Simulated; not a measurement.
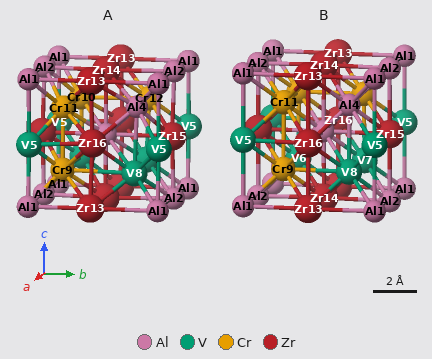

Two geometries of solid ZrAlVCr (a generated structure, set up in P1) (coarse preliminary run), drawn at one scale. One is the start of a relaxation, the other its converged end. The picture is a ball-and-stick view of the cell of the calculation, seen slightly off an axis.

The calculation used an electronic-structure code, DFT PBEsol, scalar-relativistic, plane waves, PAW. Settings: plane-wave cutoff 420 eV; k-point mesh 2 × 2 × 2; occupations gaussian; smearing width 0.1 eV; mesh shifted by (0.5, 0.5, 0.5); collinear spin; cell and atoms relaxed; force threshold 0.04 eV/Å; at most 50 steps.

Which of the two is the end point?

Structure A is the relaxed one. Case: elements placed on the bcc lattice with unlike neighbours. An Al atom moves most relative to the cell: 0.27 Å along [1 3 1]. Largest moves by element: Al 0.27 Å, Cr 0.23 Å, V 0.16 Å, Zr 0.11 Å. Cell: a 6.389 → 6.449 Å (+0.9 %), b 6.389 → 6.303 Å (−1.4 %), c 6.389 → 6.133 Å (−4.0 %), α 90.0° → 89.3°, β 90.0° → 89.7°, γ 90.0° → 89.9°. Volume −4.4 %. Near-neighbour distances that change, for instance: Al–Cr 3.203 → 2.716 Å, Cr–V 3.203 → 2.818 Å, Cr–V 2.756 → 2.378 Å, Cr–V 3.193 → 2.831 Å. The space group stays P1 (No. 1). After 7 accepted moves (9 points after the start) the energy has fallen by 67.9 meV per atom. Largest force component: 0.84 eV/Å at the start, 0.028 eV/Å at the end. The pressure goes from −4.84 to −0.02 GPa. The line search rejected the trial step at point 7 of the run. The SCF was repeated once at an unchanged geometry on a basis and grid sized afresh for the cell, which shifted the energy by 0.2 meV per atom at most. The program noted that the starting moments weren't kept.

Limits of the set-up: the k-point mesh is coarse for a cell with partly filled bands.

The PBEsol cell relaxation behind this (16 atoms in its input) needed 4.7 min of wall time on 4 threads of Arm Neoverse V1, with a peak memory of 0.98 GiB. Launch command: `dft run input.yaml --threads 4 --pin off --max-ram 9216MiB --backend cpu --events-out ev --progress --plain --runs-dir out`. The host was shared, so the time is rough. The program was a development build.
